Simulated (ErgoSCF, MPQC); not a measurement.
# A workflow on SiHSCl (SMILES S[Si]Cl)

Wanted: a single-point energy (HF/pc-0), then the energy (HF/pc-1), then the energy (HF/pc-2), then a geometry optimisation (HF/6-31G*), then a geometry optimisation, then a geometry optimisation, then a geometry optimisation of SiHSCl. The setting varied is the opt conv. 

The calculation is run with ErgoSCF 3.8, MPQC 2.3.1.

2 further runs of the same task are left out: 2 set aside as unsound or not needed.

**1. The system as given**

SiHSCl: 4 atoms, total charge 0, spin state singlet. SMILES: `S[Si]Cl`. The shape is that of a GFN2-xTB optimisation.

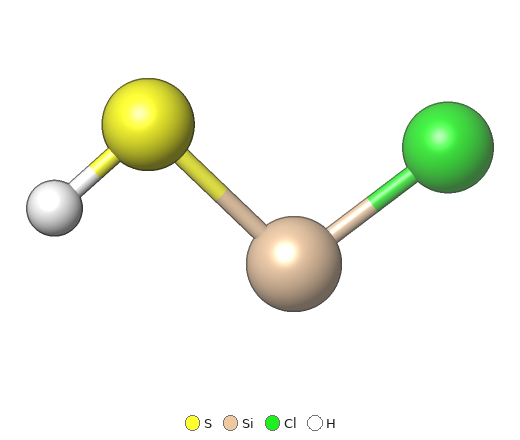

Viewed from a chosen angle; sulfur yellow, silicon light orange, chlorine green, hydrogen white.

**2. The energy at HF/pc-0 (run 1)**

File input.ego:

```
set_nthreads(1)
molecule_inline
S     -0.26123574     1.86037868    -1.14075207
Si    -0.37172803    -1.72418612     0.90729531
Cl     3.33094465    -1.98226601     1.96191366
H     -2.69798089     1.84605455    -1.72845690
EOF
tmpdir = "."
scf.max_number_of_iterations = 70
basis = "pc-0"
charge = 0
scf.use_diagonalization = 1
scf.output_mulliken_pop = 1
run "HF"
```

The basis set pc-0 is read from a file made from the Basis Set Exchange's data (not shown).

Launch:

```bash
$ ergo input.ego
```

What it wrote:

```text
[...]
INSC SCF_general constructor, number of basis functions: 41
[...]
INSC Energy   1 =      -1053.98636567322
[...]
INDE E_LUMO =          0.00582941030
[...]
INSC Energy  14 =      -1145.98135512893  ( diff      0.000000000000455 )
[...]
RESC CONVERGED after  14 iterations.
RESC FINAL ENERGY:      -1145.98135512893
[...]
INSC SCF: dipole_moment_x [atomic units] =      -1.33714735
INSC SCF: dipole_moment_y [atomic units] =      -0.39049038
INSC SCF: dipole_moment_z [atomic units] =      -0.10090257
[...]
```

It took 4.8 s on 1 thread of Arm Neoverse V1, shared host; peak memory 0.26 GiB.

**3. The energy at HF/pc-1 (run 2)**

Changes to input.ego since step 2:

```diff
@@ -9,3 +9,3 @@
 scf.max_number_of_iterations = 70
-basis = "pc-0"
+basis = "pc-1"
 charge = 0
```

The basis set pc-1 is read from a file made from the Basis Set Exchange's data (not shown).

Launch:

```bash
$ ergo input.ego
```

What it wrote:

```text
[...]
INSC SCF_general constructor, number of basis functions: 59
[...]
INSC Energy   1 =       -662.50255314911
[...]
INDE E_LUMO =          0.01488279479
[...]
INSC Energy  16 =      -1146.55406712190  ( diff     -0.000000000004093 )
[...]
RESC CONVERGED after  16 iterations.
RESC FINAL ENERGY:      -1146.55406712190
[...]
INSC SCF: dipole_moment_x [atomic units] =      -0.81828960
INSC SCF: dipole_moment_y [atomic units] =      -0.22903471
INSC SCF: dipole_moment_z [atomic units] =      -0.06750167
[...]
```

Wall time 26 s (1 thread of Arm Neoverse V1, shared host); peak memory 0.26 GiB.

Runs 3 to 6 aren't shown in full; the table further down has their settings and results.

**4. A geometry optimisation at HF/6-31G(d) (spherical functions, hessian update BFGS) (run 7)**

File job.in:

```
molecule<Molecule>: (
    symmetry = c1
    unit = angstrom
    { atoms geometry } = {
        S  [ -0.138240     0.984470    -0.603660 ]
        Si [ -0.196710    -0.912400     0.480120 ]
        Cl [ 1.762660    -1.048970     1.038200 ]
        H  [ -1.427710     0.976890    -0.914660 ]
    }
)
basis<GaussianBasisSet>: (
    name = "6-31G*"
    molecule = $:molecule
    basisdir = "."
    puream = yes
)
mpqc: (
    checkpoint = no
    savestate = no
    restart = no
    do_energy = yes
    do_gradient = no
    optimize = yes
    coor<SymmMolecularCoor>: (
        molecule = $:molecule
        generator<IntCoorGen>: ( molecule = $:molecule )
    )
    mole<CLHF>: (
        molecule = $:molecule
        basis = $:basis
        total_charge = 0
        memory = 1000000000
        print_evals = yes
        print_npa = yes
        maxiter = 70
        guess_wavefunction<CLHF>: (
            molecule = $:molecule
            total_charge = 0
            memory = 1000000000
            value_accuracy = 1e-3
            basis<GaussianBasisSet>: (
                name = "STO-3G"
                molecule = $:molecule
            )
        )
        coor = $..:coor
    )
    opt<QNewtonOpt>: (
        function = $..:mole
        max_iterations = 40
        update<BFGSUpdate>: ()
        convergence<MolEnergyConvergence>: (
            cartesian = yes
            energy = $..:..:mole
            max_grad = 1e-05
            max_disp = 1e-05
            graddisp = 1e-05
        )
    )
)
```

The basis set 6-31G* is read from a file made from the Basis Set Exchange's data (not shown).

Launch:

```bash
$ mpqc -o job.out job.in
```

What it wrote:

```text
MPQC: Massively Parallel Quantum Chemistry
[...]
      CLSCF::init: total charge = 0
[...]
      nbasis = 28
[...]
      iter     1 energy = -1133.2130963671 delta = 4.99687e-01
[...]
    symmetry = c1
[...]
  WARNING: IntMolecularCoor::all_to_cartesian(RefSCVector&): too many iterations in geometry update
[...]
  WARNING: IntMolecularCoor::all_to_cartesian(RefSCVector&): too many iterations in geometry update
[...]
  WARNING: IntMolecularCoor::all_to_cartesian(RefSCVector&): too many iterations in geometry update
[...]
  WARNING: IntMolecularCoor::all_to_cartesian(RefSCVector&): too many iterations in geometry update
[...]
  LUMO is    25   A =   0.014467
  total scf energy = -1146.5326793396
[...]
  Total Gradient:
       1   S   0.0000006802   0.0000019170  -0.0000009138
       2  Si  -0.0000014977  -0.0000014885   0.0000005549
       3  Cl   0.0000012371  -0.0000001215   0.0000003310
       4   H  -0.0000004196  -0.0000003070   0.0000000279
  WARNING: IntMolecularCoor::all_to_cartesian(RefSCVector&): too many iterations in geometry update
[...]
  Value of the MolecularEnergy: -1146.5326793396
[...]
```

It took 53 s on 1 thread of Arm Neoverse V1, shared host; peak memory 0.14 GiB.

Step by step:

```tsv
step	energy from the first frame kept (eV)	largest force (eV/Å)
0	0.0000	1.0792
1	-0.0191	0.7253
2	-0.0266	0.1233
3	0.1578	1.6722
4	-0.0355	0.0365
5	-0.0356	0.0106
6	-0.0356	0.0062
7	-0.0356	0.0020
8	-0.0356	0.0006
9	-0.0356	0.0003
10	-0.0356	0.0001
```

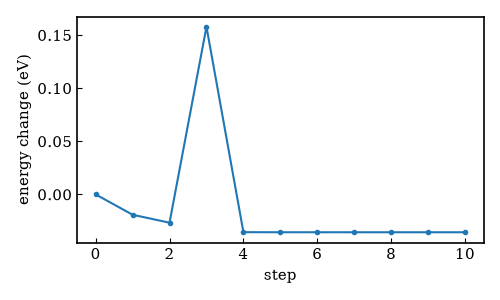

Energy along the run.

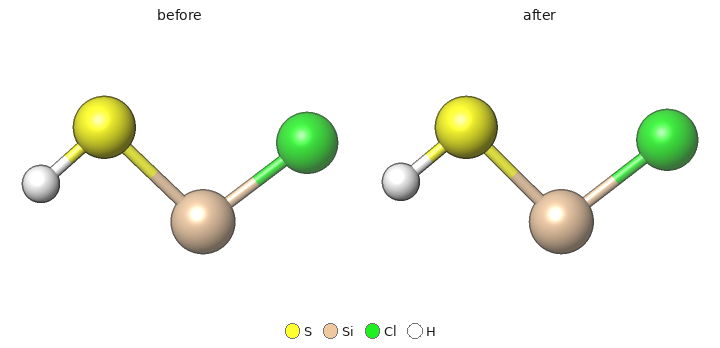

Before and after, at one scale.

After the run. Bond lengths: S1–Si2 2.140 Å, Si2–Cl3 2.092 Å, S1–H4 1.329 Å. Angles: S1–Si2–Cl3 98.1°, Si2–S1–H4 96.0°.

**5. The series**

```tsv
run	level	opt conv	task	energy (Eh)	wall time
1	HF/pc-0	–	energy	-1145.981355	4.8 s
2	HF/pc-1	–	energy	-1146.554067	26 s
3	HF/pc-2	–	energy	-1146.627844	4.3 min
4	HF/6-31G* (spherical functions, hessian update BFGS)	0.001	optimise	-1146.532679	35 s
5	HF/6-31G* (spherical functions, hessian update BFGS)	0.0003	optimise	-1146.532679	39 s
6	HF/6-31G* (spherical functions, hessian update BFGS)	0.0001	optimise	-1146.532679	48 s
7	HF/6-31G* (spherical functions, hessian update BFGS)	1e-05	optimise	-1146.532679	53 s
```

Convergence of the total energy of singlet SiHSCl with the opt conv, against the last point:

```tsv
opt conv	from the last (mEh)	wall time
0.001 au	+0.000	35 s
0.0003 au	+0.000	39 s
0.0001 au	+0.000	48 s
1e-05 au	+0.000	53 s
```

Convergence of the HOMO energy of singlet SiHSCl with the opt conv, against the last point:

```tsv
opt conv	from the last (eV)	wall time
0.001 au	+0.0008	35 s
0.0003 au	-0.0001	39 s
0.0001 au	-0.0001	48 s
1e-05 au	+0.0000	53 s
```

**6. Results**

| quantity | value |
| --- | --- |
| run 7, HF/6-31G*: total energy at the end | -1146.53268 Eh |
| run 7, HF/6-31G*: HOMO energy | -9.74 eV |
| run 7, HF/6-31G*: LUMO energy | 0.39 eV |
| run 7, HF/6-31G*: HOMO–LUMO gap | 10.14 eV |

Over runs 1, 2, 3 the dipole moment (its size) runs from 1.75 D (HF/pc-2) to 3.55 D (HF/pc-0). All runs together took 7.7 min, the longest 4.3 min.
